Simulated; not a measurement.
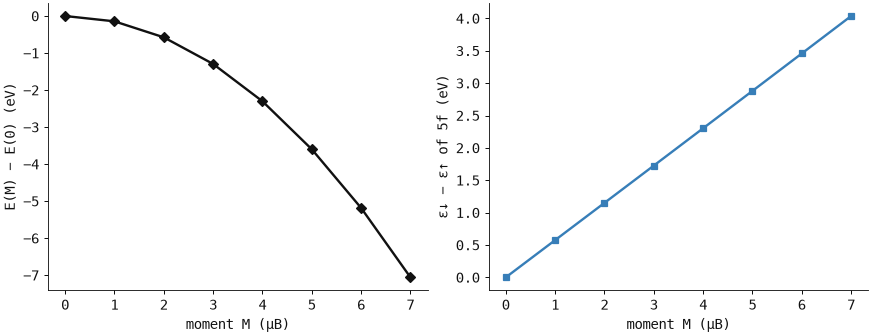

For Cm in [Rn] 5f7 6d1 7s2, the spin moment of the 5f shell is fixed at a series of values. All numbers are computed, not measured: scalar-relativistic Kohn-Sham, PBE, spin-polarised, spherical densities, point nucleus (the in-house radial solver). The plot shows the energy and the exchange splitting.

Question: What is the spin-polarisation energy, and which exchange integral follows?

Answer: The energy falls with the moment, to −7.06 eV at M = 7 μB, the largest moment run, in line with Hund's first rule (at fractional spins the functional's fractional-spin error adds to the fall). A fit E = −I M²/4 gives an exchange integral I of about 0.58 eV, and the exchange splitting grows nearly in proportion to M, to 4.04 eV (0.58 eV per μB).

Time and hardware: 8 timed runs behind this took 0.43 to 0.44 s of wall time each (median 0.44 s), on one thread (processor not recorded).
